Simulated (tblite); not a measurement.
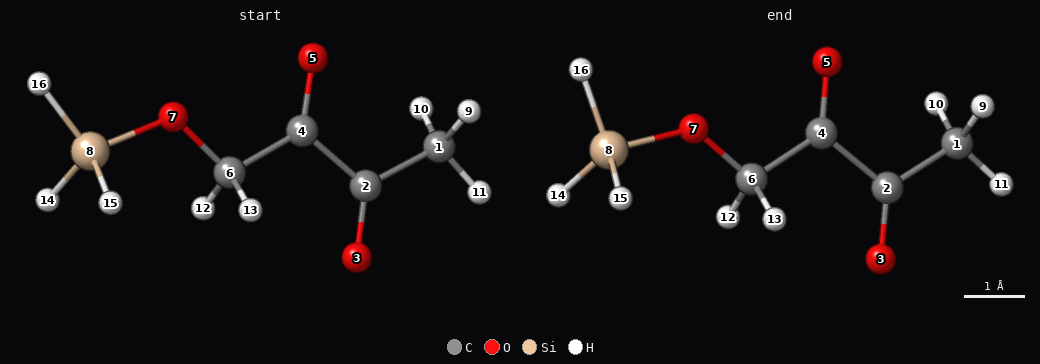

The structure of C₄H₈O₃Si before (left) and after (right) a relaxation, at one scale.

Style: ball-and-stick. Shown at a tilt.

All numbers below come from GFN2-xTB geometry optimisation, gas phase (tblite). 

Q: Summarise the run.

A: The largest move after the best rigid fit is that of H16, 0.47 Å. By element the largest moves are H 0.47 Å, O 0.20 Å, C 0.11 Å, Si 0.03 Å. Among the contacts that change: Si8–H16 1.493 → 1.451 Å, C6–O7 1.415 → 1.381 Å, C4–O5 1.236 → 1.202 Å, C2–C4 1.514 → 1.544 Å. Bond angles that change, for instance: C6–O7–Si8 118.4° → 129.7°, O7–Si8–H16 110.2° → 99.1°, H12–C6–H13 111.0° → 106.6°. After 49 geometry steps the energy has fallen by 22.1 kJ/mol.

Run time: the GFN2-xTB geometry optimisation behind this (16 atoms in its input) took 0.55 s (wall time) on one thread of Arm Neoverse N1, with a peak memory of 0.18 GiB. The host was shared, so the time is rough.
